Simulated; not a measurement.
# BiSBr, BiSeBr and BiTeBr side by side

BiSBr, BiSeBr and BiTeBr in single layers of one structure, each calculated with the LDA functional. They differ in one element alone, S, Se and Te, which stand in one column of the periodic table. Each panel has its zero at its own valence-band top.

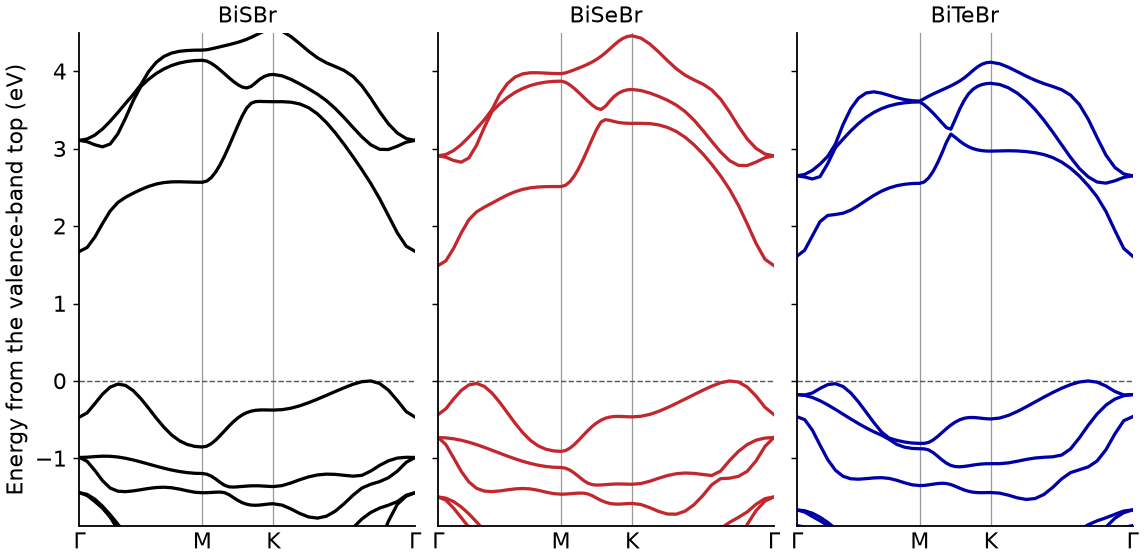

| compound | a (Å) | gap on the path (eV) | kind | valence top | conduction bottom |
| --- | --- | --- | --- | --- | --- |
| BiSBr | 3.99 | 1.67 | indirect | between Γ and K (about 31 % of the way from Γ) | Γ |
| BiSeBr | 4.06 | 1.49 | indirect | between Γ and K (about 31 % of the way from Γ) | Γ |
| BiTeBr | 4.21 | 1.61 | indirect | between Γ and K (about 31 % of the way from Γ) | Γ |

The gap doesn't follow the column: BiSBr has 1.67 eV, BiSeBr has 1.49 eV and BiTeBr has 1.61 eV. All three gaps are indirect on this path. Spin–orbit coupling is left out, which matters most for the heaviest of them.

Wall times of the underlying runs (SCF, bands and DOS, LDA, 3 atoms, k-mesh 12×12×1, cutoff 420 eV), on shared hosts:

| formula | hardware | wall time |
| --- | --- | --- |
| BiSBr | 4 threads of Arm Neoverse V2 | 8.6 s |
| BiSeBr | 4 threads of Intel Xeon 6975P-C (Granite Rapids) | 7 s |
| BiTeBr | 4 threads of Intel Xeon Platinum 8488C (Sapphire Rapids) | 9.1 s |
